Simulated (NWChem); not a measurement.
CH₄F₂OSi, SMILES C[Si](O)(F)F, geometry in Å:

```xyz
9

C     -0.1850    -1.8031     0.0000
Si     0.0093     0.0334     0.0000
O      1.5804     0.4338     0.0000
F     -0.7078     0.6892    -1.2543
F     -0.7078     0.6892     1.2543
H      0.2818    -2.2387    -0.8776
H      0.2818    -2.2387     0.8776
H     -1.2331    -2.0848     0.0000
H      1.8408     1.3449     0.0000
```

Unscaled harmonic wavenumbers and double-harmonic intensities, HF/6-31G(d) in NWChem, at a geometry relaxed at this level, isolated molecule. Modes within 2 cm⁻¹ of each other count as one line, with their intensities summed. Lorentzian lines of 12 cm⁻¹ full width. Close modes add up in the curve.

Predict the infrared spectrum.

Answer. The most intense lines lie at 1048.1 cm⁻¹ (283.6 km/mol), 1030.2 cm⁻¹ (256.5 km/mol) and 984.0 cm⁻¹ (245.7 km/mol). It has no imaginary mode, so it is a minimum.

```tsv
cm⁻¹	km/mol
127.3	1.6
176.8	59.5
232.1	1.5
257.0	30.5
355.1	29.1
385.3 (×2)	190.4
721.0	12.8
853.8	97.6
871.0	0.0
885.7	45.1
984.0	245.7
1030.2	256.5
1048.1	283.6
1477.7	51.1
1603.5 (×2)	8.7
3205.8	1.1
3280.4 (×2)	18.5
4119.6	154.0
```

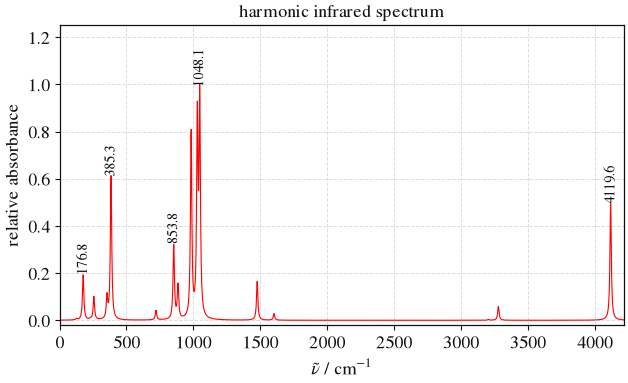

Caveats: double-zeta basis; Hartree-Fock puts harmonic wavenumbers well above measured bands, often by about a tenth and by far more where static correlation matters.

Run time: the NWChem run behind this (9 atoms in its input) took 3.3 min (wall time) on one thread of Intel Xeon Platinum 8259CL (Skylake/Cascade Lake). Command: `nwchem ch4f2osi.nw > ch4f2osi.out`. The host was shared with other jobs.
